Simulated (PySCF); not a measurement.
# AsFH4Pb: NMR shieldings, spin-spin couplings

Wanted: NMR shieldings, spin-spin couplings for AsFH4Pb (`[F][PbH2][AsH2]`).

Computed with PySCF 2.14.0 and routines of our own; the level stands in each step. Atoms count from 0.

## 1. The starting structure

7 atoms, charge 0, multiplicity 1; geometry from: GFN2-xTB.

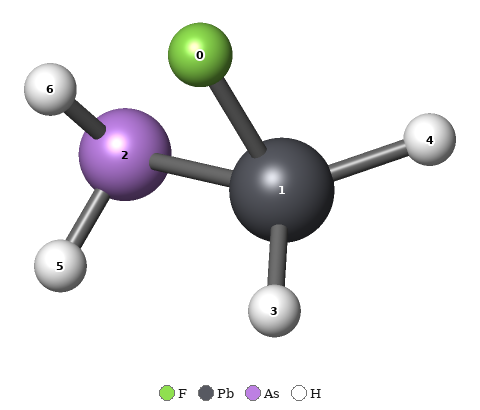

The starting geometry (fluorine green, lead dark grey, arsenic purple, hydrogen white); sticks join atoms by distance alone.

## 2. NMR shieldings: PBE/pcJ-1 As:dyall-v2z Pb:dyall-v2z, non-relativistic

What the job is given:

```
{"job": {"kind": "hnmr", "xc": "PBE", "basis": {"default": "pcJ-1", "As": "dyall-v2z", "Pb": "dyall-v2z"}, "rel": "nr"}, "charge": 0, "multiplicity": 1}
F     -0.964489     1.624188    -0.526232
Pb    -0.889635    -0.343403     0.222503
As     1.732863     0.002285     0.670720
H     -1.545215    -1.292925    -1.152384
H     -2.137620    -0.276453     1.492925
H      2.100950    -0.884546    -0.489291
H      1.706481     1.175758    -0.245318
```

Method: PBE/pcJ-1 As:dyall-v2z Pb:dyall-v2z GIAO NMR shielding, non-relativistic, Gaussian nuclei, gas phase.

Command:

```
OMP_NUM_THREADS=1 python heavy_run.py task.json out
```

One launch serves the whole session: the jobs run in the order shown.

Standard output:

```text
non-relativistic SCF
coarse grid: 31184 points
cycle   1  E = -21861.1344338332  dE = -4.453e+03  |g| = 4.351e+01  |ddm| = 9.728e+00
cycle   2  E = -21853.0245123491  dE =  8.110e+00  |g| = 1.660e+01  |ddm| = 8.229e+00
cycle   3  E = -21836.5807472648  dE =  1.644e+01  |g| = 1.595e+01  |ddm| = 1.228e+01
cycle   4  E = -21860.4739467719  dE = -2.389e+01  |g| = 4.017e+00  |ddm| = 1.097e+01
cycle   5  E = -21861.0396930036  dE = -5.657e-01  |g| = 4.622e+00  |ddm| = 6.972e+00
cycle   6  E = -21864.2334367679  dE = -3.194e+00  |g| = 1.724e+00  |ddm| = 3.883e+00
cycle   7  E = -21864.5001385825  dE = -2.667e-01  |g| = 1.094e+00  |ddm| = 2.436e+00
cycle   8  E = -21864.7457568685  dE = -2.456e-01  |g| = 3.207e-01  |ddm| = 1.829e+00
cycle   9  E = -21864.7574311426  dE = -1.167e-02  |g| = 1.632e-01  |ddm| = 4.140e-01
cycle  10  E = -21864.7604627858  dE = -3.032e-03  |g| = 1.854e-02  |ddm| = 1.239e-01
cycle  11  E = -21864.7605126846  dE = -4.990e-05  |g| = 1.067e-02  |ddm| = 3.161e-02
cycle  12  E = -21864.7605359998  dE = -2.332e-05  |g| = 1.613e-03  |ddm| = 1.282e-02
cycle  13  E = -21864.7605364500  dE = -4.503e-07  |g| = 7.290e-04  |ddm| = 2.666e-03
final grid: 61144 points
cycle  14  E = -21864.7595755790  dE = -1.264e-06  |g| = 4.819e-03  |ddm| = 2.486e-03
cycle  15  E = -21864.7595753068  dE =  2.722e-07  |g| = 1.908e-03  |ddm| = 2.739e-03
cycle  16  E = -21864.7595750803  dE =  2.265e-07  |g| = 2.273e-03  |ddm| = 3.541e-03
cycle  17  E = -21864.7595757374  dE = -6.571e-07  |g| = 6.589e-04  |ddm| = 2.110e-03
cycle  18  E = -21864.7595758048  dE = -6.738e-08  |g| = 4.822e-05  |ddm| = 4.724e-04
cycle  19  E = -21864.7595758052  dE = -4.729e-10  |g| = 1.201e-05  |ddm| = 6.954e-05
converged SCF energy = -21864.7595758052
check of the scalar solution
cycle   1  E = -21864.7595758054  dE = -2.186e+04  |FDS-SDF| = 1.201e-05
cycle   2  E = -21864.7595758051  dE =  2.183e-10  |FDS-SDF| = 2.275e-05
converged, E = -21864.7595758051

Field gradients (au) and densities at the nuclei (bohr^-3)
atom        Vxx        Vyy        Vzz        centre      nuclear mean
  0 F     -0.7090    -0.7891     1.4981        445.478        445.451
  1 Pb    -2.1806    -3.1464     5.3270     389901.456     387336.262
  2 As     0.7509     1.1353    -1.8862      24449.829      24433.199
  3 H     -0.0518    -0.0534     0.1052          0.398          0.398
  4 H     -0.0547    -0.0559     0.1106          0.400          0.400
  5 H     -0.0783    -0.0871     0.1655          0.417          0.417
  6 H     -0.0847    -0.0898     0.1745          0.418          0.418

Core orbital energies (eV)
atom   shell        mean    spread
  1 Pb 1s       -78987.437   0.000
  1 Pb 2s       -13308.467   0.000
  1 Pb 3s        -3172.570   0.000
  1 Pb 4s         -702.345   0.000
  1 Pb 5s         -114.949   0.000
  1 Pb 2p       -12816.634   0.014
  1 Pb 3p        -2938.333   0.048
  1 Pb 4p         -599.488   0.089
  1 Pb 5p          -80.519   0.110
  1 Pb 3d        -2500.781   0.040
  1 Pb 4d         -409.519   0.082
  1 Pb 5d          -25.120   0.223
  1 Pb 4f         -152.227   0.084
  2 As 1s       -11538.635   0.000
  2 As 2s        -1446.175   0.000
  2 As 3s         -183.213   0.000
  2 As 4s          -16.384   0.000
  2 As 2p        -1293.157   0.043
  2 As 3p         -131.566   0.120
  2 As 3d          -41.050   0.135

Shielding tensors (ppm)
atom      isotropic    diamagn.    paramagn.     s11        s22        s33       span
  0 F       391.99      475.12      -83.13     324.95     368.42     482.60     157.65
  1 Pb     5503.99    10059.04    -4555.05    5100.18    5476.46    5935.34     835.16
  2 As     1877.47     2878.02    -1000.56    1551.30    1988.08    2093.02     541.72
  3 H        25.10       27.23       -2.13      15.23      16.20      43.88      28.66
  4 H        25.37       27.14       -1.77      15.11      16.57      44.43      29.32
  5 H        29.14       28.82        0.32      21.28      24.85      41.30      20.01
  6 H        29.44       29.10        0.34      19.98      25.95      42.38      22.40
```

Run time: 21 s. Hardware: 1 thread of Arm Neoverse V1, shared host; peak memory 1.2 GiB.

## 3. Spin-spin couplings: PBE/pcJ-1 As:dyall-v2z Pb:dyall-v2z, non-relativistic

What the job is given:

```
{"job": {"kind": "hj", "xc": "PBE", "basis": {"default": "pcJ-1", "As": "dyall-v2z", "Pb": "dyall-v2z"}, "rel": "nr", "atoms": [1, 2]}, "charge": 0, "multiplicity": 1}
F     -0.964489     1.624188    -0.526232
Pb    -0.889635    -0.343403     0.222503
As     1.732863     0.002285     0.670720
H     -1.545215    -1.292925    -1.152384
H     -2.137620    -0.276453     1.492925
H      2.100950    -0.884546    -0.489291
H      1.706481     1.175758    -0.245318
```

With the program's defaults for keys left out, this is: PBE/pcJ-1 As:dyall-v2z Pb:dyall-v2z indirect spin-spin coupling, non-relativistic, Gaussian nuclei, gas phase.

Standard output:

```text
non-relativistic SCF
coarse grid: 31184 points
cycle   1  E = -21861.1344338332  dE = -4.453e+03  |g| = 4.351e+01  |ddm| = 9.728e+00
cycle   2  E = -21853.0245123491  dE =  8.110e+00  |g| = 1.660e+01  |ddm| = 8.229e+00
cycle   3  E = -21836.5807472648  dE =  1.644e+01  |g| = 1.595e+01  |ddm| = 1.228e+01
cycle   4  E = -21860.4739467719  dE = -2.389e+01  |g| = 4.017e+00  |ddm| = 1.097e+01
cycle   5  E = -21861.0396930036  dE = -5.657e-01  |g| = 4.622e+00  |ddm| = 6.972e+00
cycle   6  E = -21864.2334367679  dE = -3.194e+00  |g| = 1.724e+00  |ddm| = 3.883e+00
cycle   7  E = -21864.5001385825  dE = -2.667e-01  |g| = 1.094e+00  |ddm| = 2.436e+00
cycle   8  E = -21864.7457568685  dE = -2.456e-01  |g| = 3.207e-01  |ddm| = 1.829e+00
cycle   9  E = -21864.7574311426  dE = -1.167e-02  |g| = 1.632e-01  |ddm| = 4.140e-01
cycle  10  E = -21864.7604627858  dE = -3.032e-03  |g| = 1.854e-02  |ddm| = 1.239e-01
cycle  11  E = -21864.7605126846  dE = -4.990e-05  |g| = 1.067e-02  |ddm| = 3.161e-02
cycle  12  E = -21864.7605359998  dE = -2.332e-05  |g| = 1.613e-03  |ddm| = 1.282e-02
cycle  13  E = -21864.7605364500  dE = -4.503e-07  |g| = 7.290e-04  |ddm| = 2.666e-03
final grid: 61144 points
cycle  14  E = -21864.7595755790  dE = -1.264e-06  |g| = 4.819e-03  |ddm| = 2.486e-03
cycle  15  E = -21864.7595753068  dE =  2.722e-07  |g| = 1.908e-03  |ddm| = 2.739e-03
cycle  16  E = -21864.7595750803  dE =  2.265e-07  |g| = 2.273e-03  |ddm| = 3.541e-03
cycle  17  E = -21864.7595757374  dE = -6.571e-07  |g| = 6.589e-04  |ddm| = 2.110e-03
cycle  18  E = -21864.7595758048  dE = -6.738e-08  |g| = 4.822e-05  |ddm| = 4.724e-04
cycle  19  E = -21864.7595758052  dE = -4.729e-10  |g| = 1.201e-05  |ddm| = 6.954e-05
converged SCF energy = -21864.7595758052
two-component SCF
cycle   1  E = -21864.7595758054  dE = -2.186e+04  |FDS-SDF| = 1.201e-05
cycle   2  E = -21864.7595758053  dE =  2.183e-11  |FDS-SDF| = 2.275e-05
converged, E = -21864.7595758053

Indirect spin-spin couplings
  i        j     bonds      J/Hz   K/1e19 T2/J   anisotropy/Hz
  1 207Pb   0  19F    1    -1744.24     -727.08      2044.0
  1 207Pb   2  75As   1    -1048.24    -2394.00      1503.6
  1 207Pb   3   1H    1     1325.81      520.21       293.4
  1 207Pb   4   1H    1     1426.37      559.67       286.2
  1 207Pb   5   1H    2      -63.21      -24.80        35.1
  1 207Pb   6   1H    2      -63.37      -24.86        33.6
  2  75As   0  19F    2      -46.30      -23.84        99.8
  2  75As   3   1H    2      -32.44      -15.72        51.5
  2  75As   4   1H    2       19.81        9.60        35.3
  2  75As   5   1H    1       27.09       13.13       166.8
  2  75As   6   1H    1       39.43       19.11       166.7
```

Wall time 25 s (1 thread of Arm Neoverse V1, shared host); peak memory 1.1 GiB.

## 4. NMR shieldings: PBE/pcJ-1 As:dyall-v2z Pb:dyall-v2z, spin-free

What the job is given:

```
{"job": {"kind": "hnmr", "xc": "PBE", "basis": {"default": "pcJ-1", "As": "dyall-v2z", "Pb": "dyall-v2z"}, "rel": "sf"}, "charge": 0, "multiplicity": 1}
F     -0.964489     1.624188    -0.526232
Pb    -0.889635    -0.343403     0.222503
As     1.732863     0.002285     0.670720
H     -1.545215    -1.292925    -1.152384
H     -2.137620    -0.276453     1.492925
H      2.100950    -0.884546    -0.489291
H      1.706481     1.175758    -0.245318
```

Level: PBE/pcJ-1 As:dyall-v2z Pb:dyall-v2z GIAO NMR shielding, spin-free X2C, Gaussian nuclei, gas phase.

Standard output:

```text
spin-free SCF
coarse grid: 31184 points
cycle   1  E = -23248.9094440434  dE = -9.738e-01  |g| = 2.600e+00  |ddm| = 2.295e+00
cycle   2  E = -23242.3729300385  dE =  6.537e+00  |g| = 4.660e+00  |ddm| = 6.503e+00
cycle   3  E = -23248.2729164697  dE = -5.900e+00  |g| = 2.094e+00  |ddm| = 6.566e+00
cycle   4  E = -23248.9726394954  dE = -6.997e-01  |g| = 4.551e-01  |ddm| = 1.442e+00
cycle   5  E = -23248.9628843811  dE =  9.755e-03  |g| = 5.621e-01  |ddm| = 1.173e+00
cycle   6  E = -23249.0181396823  dE = -5.526e-02  |g| = 1.984e-01  |ddm| = 8.755e-01
cycle   7  E = -23249.0249463021  dE = -6.807e-03  |g| = 7.390e-02  |ddm| = 1.972e-01
cycle   8  E = -23249.0258616069  dE = -9.153e-04  |g| = 3.237e-02  |ddm| = 5.270e-02
cycle   9  E = -23249.0259879811  dE = -1.264e-04  |g| = 1.726e-02  |ddm| = 2.595e-02
cycle  10  E = -23249.0260426543  dE = -5.467e-05  |g| = 3.016e-03  |ddm| = 1.386e-02
cycle  11  E = -23249.0260445374  dE = -1.883e-06  |g| = 6.988e-04  |ddm| = 3.074e-03
final grid: 61144 points
cycle  12  E = -23249.0189525496  dE = -4.833e-04  |g| = 1.264e-01  |ddm| = 2.739e-03
cycle  13  E = -23249.0189518617  dE =  6.879e-07  |g| = 2.565e-03  |ddm| = 3.434e-03
cycle  14  E = -23249.0189477821  dE =  4.080e-06  |g| = 5.674e-03  |ddm| = 6.722e-03
cycle  15  E = -23249.0189527000  dE = -4.918e-06  |g| = 9.299e-04  |ddm| = 4.734e-03
cycle  16  E = -23249.0189528446  dE = -1.446e-07  |g| = 6.753e-05  |ddm| = 7.547e-04
cycle  17  E = -23249.0189528456  dE = -1.015e-09  |g| = 1.912e-05  |ddm| = 9.436e-05
converged SCF energy = -23249.0189528456
check of the scalar solution
cycle   1  E = -23249.0189528458  dE = -2.325e+04  |FDS-SDF| = 1.912e-05
cycle   2  E = -23249.0189528452  dE =  5.602e-10  |FDS-SDF| = 4.182e-05
converged, E = -23249.0189528452

Field gradients (au) and densities at the nuclei (bohr^-3)
atom        Vxx        Vyy        Vzz        centre      nuclear mean
  0 F     -0.8273    -0.8782     1.7055        450.320        450.301
  1 Pb    -2.6876    -4.2612     6.9488    2721454.279    2476798.201
  2 As     0.4009     1.7473    -2.1482      32789.422      32752.124
  3 H     -0.0427    -0.0437     0.0865          0.380          0.380
  4 H     -0.0452    -0.0460     0.0913          0.381          0.381
  5 H     -0.0764    -0.0846     0.1611          0.417          0.417
  6 H     -0.0833    -0.0866     0.1700          0.417          0.417
without picture change
  1 Pb                           9.4695                   7265675.082
  2 As                          -2.2113                     51382.361

Core orbital energies (eV)
atom   shell        mean    spread
  1 Pb 1s       -87758.511   0.000
  1 Pb 2s       -15694.008   0.000
  1 Pb 3s        -3768.520   0.000
  1 Pb 4s         -853.493   0.000
  1 Pb 5s         -143.940   0.000
  1 Pb 6s          -14.936   0.000
  1 Pb 2p       -13534.486   0.014
  1 Pb 3p        -3145.550   0.044
  1 Pb 4p         -647.946   0.071
  1 Pb 5p          -86.701   0.059
  1 Pb 3d        -2477.646   0.039
  1 Pb 4d         -401.293   0.065
  1 Pb 5d          -21.723   0.278
  1 Pb 4f         -133.058   0.066
  2 As 1s       -11705.884   0.000
  2 As 2s        -1484.776   0.000
  2 As 3s         -189.691   0.000
  2 As 4s          -16.705   0.000
  2 As 2p        -1301.921   0.053
  2 As 3p         -133.138   0.147
  2 As 3d          -40.224   0.153

vertical triplet (scalar unrestricted SCF): 3.354 eV

Shielding tensors (ppm)
atom      isotropic    diamagn.    paramagn.     s11        s22        s33       span
  0 F       294.36      475.10     -180.74     158.43     322.64     402.01     243.58
  1 Pb     5243.43    10303.16    -5059.73    4736.17    5116.32    5877.80    1141.63
  2 As     1632.89     2888.94    -1256.05    1226.95    1685.43    1986.29     759.34
  3 H        23.60       25.66       -2.06      13.52      14.67      42.61      29.09
  4 H        23.82       25.50       -1.68      13.33      15.07      43.06      29.73
  5 H        28.02       28.61       -0.59      20.47      24.57      39.02      18.55
  6 H        28.31       28.74       -0.43      19.48      25.60      39.84      20.36
```

Wall time 41 s (1 thread of Arm Neoverse V1, shared host); peak memory 1.2 GiB.

## 5. Shieldings side by side

```csv
run,Pb1,As2,F0,H4,H3,H6,H5,time
"step 2, PBE/pcJ-1 As:dyall-v2z Pb:dyall-v2z, non-relativistic",5504.0,1877.5,392.0,25.4,25.1,29.4,29.1,21 s
"step 4, PBE/pcJ-1 As:dyall-v2z Pb:dyall-v2z, spin-free",5243.4,1632.9,294.4,23.8,23.6,28.3,28.0,41 s
```

## 6. Summary of results

| quantity | value |
| --- | --- |
| shieldings (step 2, PBE/pcJ-1 As:dyall-v2z Pb:dyall-v2z, non-relativistic) | F0 392.0, Pb1 5504.0, As2 1877.5 ppm |
| largest reduced coupling (step 3, PBE/pcJ-1 As:dyall-v2z Pb:dyall-v2z, non-relativistic) | Pb1–As2: J = -1048.2 Hz, K = -2394·10¹⁹ T²/J |
| shieldings (step 4, PBE/pcJ-1 As:dyall-v2z Pb:dyall-v2z, spin-free) | F0 294.4, Pb1 5243.4, As2 1632.9 ppm |

In words: In step 2, Pb1 has the widest tensor, 835 ppm. Couplings to heavy atoms from non-relativistic runs lack large relativistic terms. Pb1 moves most between the runs, by 261 ppm; the labels say what changes from run to run. No run holds spin-orbit coupling, which is large for shieldings at and beside heavy atoms. The geometry comes from tight binding, which is rough for metal atoms, and these values hang on it.
